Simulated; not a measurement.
## Electronic structure of GaH₂···CF₃ (charge +1, doublet) in real space

Input file:

```
crystal:
  periodic: [false, false, false]
  atoms:
    - {symbol: Ga, position_ang: [0.746959, 1.258675, -0.023644]}
    - {symbol: H, position_ang: [2.160727, 0.670797, 0.024408]}
    - {symbol: H, position_ang: [-0.440649, 2.222419, -0.110560]}
    - {symbol: C, position_ang: [-0.497637, -0.831459, 0.051689]}
    - {symbol: F, position_ang: [0.207454, -1.677577, 0.733145]}
    - {symbol: F, position_ang: [-0.514550, -1.064627, -1.232787]}
    - {symbol: F, position_ang: [-1.662303, -0.578228, 0.557738]}
basis:
  gaussian: {orbitals: def2-TZVP, initial_orbitals: start.molden}
total_charge: 1
magnetization: {spin_polarized: true, initial_magnetization: 1}
hamiltonian: {xc: pbe0, dispersion: d4}
scf: {omitted_lower_state_checks: [starts]}
output: {orbitals: {seedname: orbitals}}
```

Command:

```sh
dft run in.yaml --threads 4 --pin off --events-out ev --progress --plain --max-ram 3916MiB
```

Geometry: r2SCAN-D4/def2-SVP.

The calculation used UKS PBE0-D4/def2-TZVP.

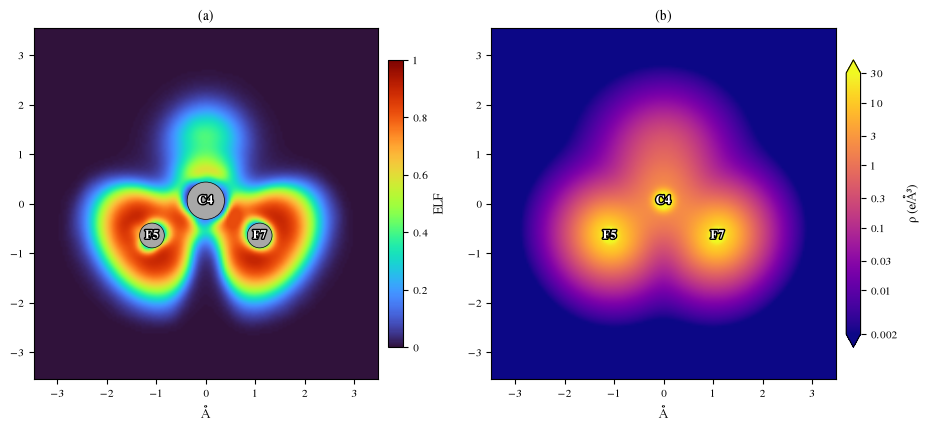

Figure 1. (a) electron localisation function; (b) total electron density on the plane of atoms F5, C4 and F7. Grey discs cover the atomic cores in the ELF map.

Q: What does the map show?

A:
- The plane passes through C and F nuclei.
- C–F (1.29 Å): ρ is about 2.7 e/Å³ halfway; the ELF peaks at about 0.80 between the atoms: a shared but strongly polarised pair.
- The ELF also peaks beside F7 and F5, away from the bonds: non-bonding electrons, paired or unpaired.

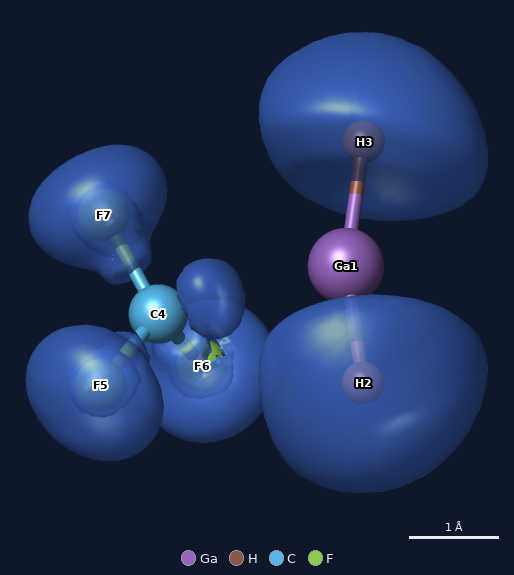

Figure 2. Isosurface of the electron localisation function at 0.75 (blue), seen at a tilt. Only the valence region is drawn (cores and ρ < 0.01 e/Å³ removed).

Q: Where are the electrons localised?

A: The surface consists of two regions around hydrogen nuclei, three regions on F in which the atom's valence shell and bonds are merged and one region wrapped around C (its valence shell). Profiles from the grid: C4···Ga1 (2.43 Å): the ELF peaks at about 0.95 in the valence shell of C, 0.8 Å from its nucleus, and is about 0.50 at the midpoint.

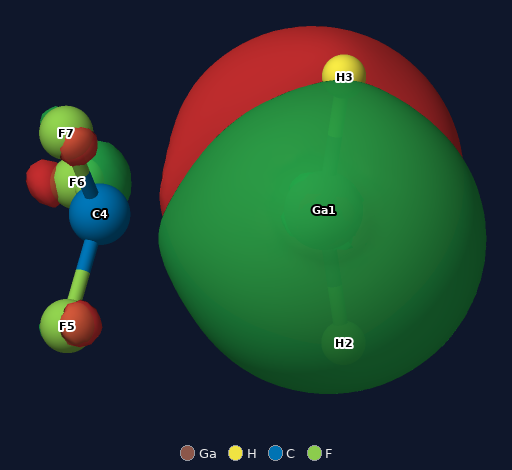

Figure 3. The LUMO (α) at ±0.08 Å⁻³ᐟ² (green and red are the two phases), seen at a tilt.

Q: Describe this orbital and give its energy.

A: It lies mainly on Ga1 (about 85 %). Its energy is −7.78 eV.

Cost: the PBE0-D4/def2-TZVP single point behind this (7 atoms in its input) needed 4.3 s on 4 threads of Arm Neoverse V1. The host was shared, and the program was a development build.
